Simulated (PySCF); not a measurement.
**RbBr (SMILES [Br][Rb]) at 6 levels**

We compute a comparison of 6 runs (B2PLYP/def2-TZVP, BLYP/def2-TZVP, M06-2X/def2-TZVP, M06-L/def2-TZVP, TPSS/def2-TZVP, SCS-MP2/def2-TZVP) of RbBr. The job is set up through a Python script.

Program for the calculation: PySCF 2.14.0.

1 further run of the same task is left out (set aside as unsound or not needed).

## Step 1: The structure to begin with

RbBr: 2 atoms, total charge 0, spin state singlet. SMILES: `[Br][Rb]`. The Br1–Rb2 distance was set to 3.386 Å, away from the relaxed value.

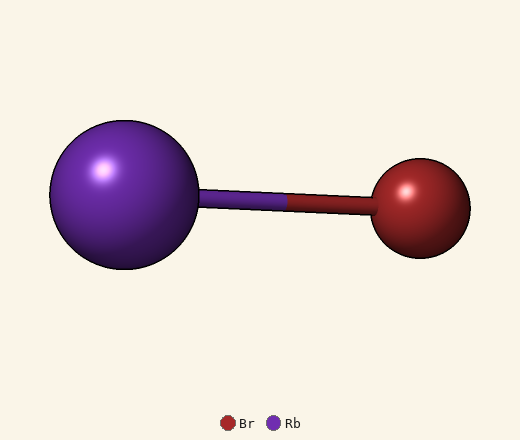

Viewed from a chosen angle; bromine red, rubidium purple.

## Step 2: The energy at B2PLYP/def2-TZVP (core potential) (run 1)

The input, job.py:

```python
from pyscf import gto, dft, mp

mol = gto.Mole()
mol.atom = '''
Br     0.000000     0.000000    -0.441756
Rb     0.000000     0.000000     2.944744
'''
mol.verbose = 4
mol.max_memory = 1860
mol.ecp = {'Rb': 'def2-svp'}
mol.basis = 'def2-tzvp'
mol.spin = 0
mol.build()

mf = dft.RKS(mol)
mf.xc = '0.53*HF + 0.47*B88, 0.73*LYP'
mf.grids.level = 5
mf.conv_tol = 1e-10
mf.kernel()
if not mf.converged:
    mf = mf.newton().run(mf.mo_coeff, mf.mo_occ)

pt = mp.MP2(mf, frozen=9).run()
etot = mf.e_tot + 0.27 * pt.e_corr
print('PT2 part  %.8f' % (0.27 * pt.e_corr))
print('E(%s) = %.9f' % ('B2PLYP', etot))
```

The run is started by

```
$ OMP_NUM_THREADS=1 python job.py
```

Output:

```text
PySCF version 2.14.0

[INPUT] num. atoms = 2
[INPUT] num. electrons = 44
[INPUT] charge = 0
[INPUT] spin (= nelec alpha-beta = 2S) = 0
[INPUT] symmetry False subgroup None
[INPUT] Mole.unit = angstrom
[INPUT] Symbol           X                Y                Z      unit          X                Y                Z       unit  Magmom
[INPUT]  1 Br     0.000000000000   0.000000000000  -0.441756000000 AA    0.000000000000   0.000000000000  -0.834797853883 Bohr   0.0
[INPUT]  2 Rb     0.000000000000   0.000000000000   2.944744000000 AA    0.000000000000   0.000000000000   5.564759666956 Bohr   0.0

nuclear repulsion = 49.2221530901521
number of shells = 29
number of NR pGTOs = 146
number of NR cGTOs = 81
basis = def2-tzvp
ecp = {'Rb': 'def2-svp'}

[... 55 lines left out ...]
converged SCF energy = -2597.75211776232
[... 1 line left out ...]
******** <class 'pyscf.mp.mp2.RMP2'> ********
nocc = 13, nmo = 72
frozen orbitals 9
E(RMP2) = -2598.16021607143  E_corr = -0.408098309116089
E(SCS-RMP2) = -2598.13488389874  E_corr = -0.382766136423723
E_corr(same-spin) = -0.123405962902596
E_corr(oppo-spin) = -0.284692346213492
PT2 part  -0.11018654
E(B2PLYP) = -2597.862304306
```

Run time: 6 s. Hardware: 1 thread of Arm Neoverse V2, shared host; peak memory 0.38 GiB.

## Step 3: The energy at BLYP/def2-TZVP (core potential) (run 2)

The input, run.py:

```python
from pyscf import gto, dft

mol = gto.M(
    atom='''
Br   0.000000   0.000000  -0.441756
Rb   0.000000   0.000000   2.944744
''',
    verbose=3,
    basis='def2-tzvp',
    ecp={'Rb': 'def2-svp'},
    max_memory=1860,
)

mf = dft.RKS(mol, xc='blyp')
mf.grids.level = 5
mf.conv_tol = 1e-10
mf.kernel()
if not mf.converged:
    mf = mf.newton().run(mf.mo_coeff, mf.mo_occ)

e_final = mf.e_tot
print(f'total energy: {e_final:.8f} hartree')
```

The run is started by

```
$ OMP_NUM_THREADS=1 python run.py
```

Output:

```text
converged SCF energy = -2598.32073480204
total energy: -2598.32073480 hartree
```

Run time: 6 s. Hardware: 1 thread of Arm Neoverse V2, shared host; peak memory 0.38 GiB.

Runs 3 to 5 aren't shown in full; the table further down has their settings and results.

## Step 4: A single-point energy at SCS-MP2/def2-TZVP (core potential) (run 6)

The input, input.py:

```python
from pyscf import gto, mp

mol = gto.Mole()
mol.atom = [
    ('Br', (0.000000, 0.000000, -0.441756)),
    ('Rb', (0.000000, 0.000000, 2.944744)),
]
mol.verbose = 3
mol.spin = 0
mol.basis = 'def2-tzvp'
mol.charge = 0
mol.max_memory = 1860
mol.ecp = {'Rb': 'def2-svp'}
mol.build()

myscf = mol.RHF()
myscf.conv_tol = 1e-10
myscf.kernel()
if not myscf.converged:
    myscf = myscf.newton().run(myscf.mo_coeff, myscf.mo_occ)

pt = mp.MP2(myscf, frozen=9).run()
e_tot = myscf.e_tot + 1.2 * pt.e_corr_os + pt.e_corr_ss / 3
print(f'total energy: {e_tot:.8f} hartree')
```

The run is started by

```
$ OMP_NUM_THREADS=1 python input.py
```

Output:

```text
converged SCF energy = -2596.30543332295
E(RMP2) = -2596.6508459285  E_corr = -0.345412605555399
E(SCS-RMP2) = -2596.62962788937  E_corr = -0.324194566418908
total energy: -2596.62962789 hartree
```

Wall time 1.5 s (1 thread of Arm Neoverse V2, shared host); peak memory 0.18 GiB.

## Step 5: Overview of the runs

```
run                               level  frozen core orbitals  integration grid   energy (Eh)  dipole moment (D) of the reference  HOMO energy (eV)  LUMO energy (eV)  wall time
  1   B2PLYP/def2-TZVP (core potential)                     9                 5  -2597.862304                               13.39             -6.22             -1.29        6 s
  2     BLYP/def2-TZVP (core potential)                     –                 5  -2598.320735                               12.50             -4.02             -2.27        6 s
  3   M06-2X/def2-TZVP (core potential)                     –                 5  -2598.310774                               13.29             -6.42             -1.67       11 s
  4    M06-L/def2-TZVP (core potential)                     –                 5  -2598.236074                               13.44             -4.14             -1.78       11 s
  5     TPSS/def2-TZVP (core potential)                     –                 5  -2598.236441                               12.88             -4.19             -2.09       11 s
  6  SCS-MP2/def2-TZVP (core potential)                     9                 –  -2596.629628                               13.75             -7.94             -0.55      1.5 s
```

## Step 6: Summary of results

| quantity | value |
| --- | --- |
| run 6: total energy | -2596.62963 Eh |
| run 6: dipole moment (Hartree–Fock density) | 13.75 D |
| run 6: HOMO energy (Hartree–Fock orbitals) | -7.94 eV |
| run 6: LUMO energy (Hartree–Fock orbitals) | -0.55 eV |
| run 6: HOMO–LUMO gap (Hartree–Fock orbitals) | 7.39 eV |
| run 6: correlation energy (9 core orbitals frozen) | -324.2 mEh |

In words: Over runs 1, 2, 3, 4, 5 the dipole moment (its size) runs from 12.50 D (BLYP/def2-TZVP) to 13.44 D (M06-L/def2-TZVP). Over runs 1, 2, 3, 4, 5 the HOMO–LUMO gap runs from 1.76 eV (BLYP/def2-TZVP) to 4.93 eV (B2PLYP/def2-TZVP). A double hybrid's value is that of its SCF part. Totals of different functionals can't be ranked against each other. All runs together took 46 s, the longest 11 s.
